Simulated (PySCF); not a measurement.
**C2H8OP2Si2 (SMILES CC(=O)[SiH]1P[SiH2]P1): density, localisation and related maps**

```xyz
15

C     2.6599   -0.5598    0.3976
C     1.1932   -0.8027    0.2264
O     0.6250   -1.7824    0.6466
Si    0.1566    0.5404   -0.6881
P    -1.6357   -0.4787   -1.6187
Si   -2.6439    0.2812    0.2655
P    -0.9726    1.6845    0.9166
H     3.1176   -0.4670   -0.5850
H     3.1307   -1.3680    0.9532
H     2.7997    0.3846    0.9196
H     0.9625    1.3638   -1.5947
H    -1.3354   -1.7373   -1.1382
H    -2.8374   -0.7270    1.3036
H    -3.8788    0.9947   -0.0577
H    -1.3457    2.6817    0.0314
```

Geometry: GFN2-xTB.

Theory: PBE0/pcSseg-1, SCF density, gas phase, non-relativistic (PySCF 2.14.0).

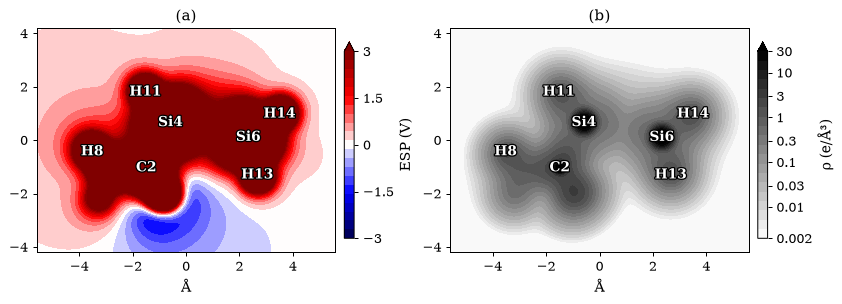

Figure 1. (a) electrostatic potential; (b) total electron density on the plane of atoms H13, Si6 and H14.

Question: Read the bonding off the picture.

Answer:
- The section cuts through C, Si and H sites.
- C–Si (1.93 Å): the density is about 0.91 e/Å³ at the midpoint.
- Si–H (1.46 Å): ρ at the midpoint is about 0.82 e/Å³.
- In this plane, outside the dense part of the molecule, the potential is most negative (−1.5 V) near O3, which lies off the plane.

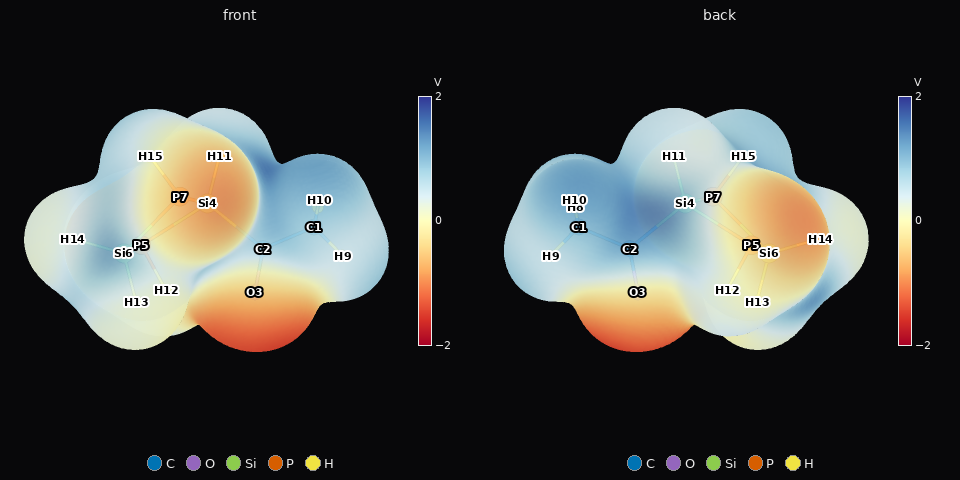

Figure 2. The molecular electrostatic potential painted on the density surface at 0.002 e/bohr³, seen from the front and from behind; the colour scale runs from red (negative) to blue (positive).

Question: Describe the electrostatic potential map.

Answer: The most negative region (about −1.4 V) lies over O3, the most positive (about +1.5 V) over C2 and Si4. O3 is a likely acceptor of a hydrogen bond.

Question: What dipole moment does the calculation give?

Answer: Its dipole moment is 1.96 D.

The PBE0/pcSseg-1 NMR shielding run behind this (15 atoms in its input) took 40 s of wall time on one thread of Arm Neoverse V1, with a peak memory of 0.89 GiB. The host was shared with other jobs, which can slow a run.
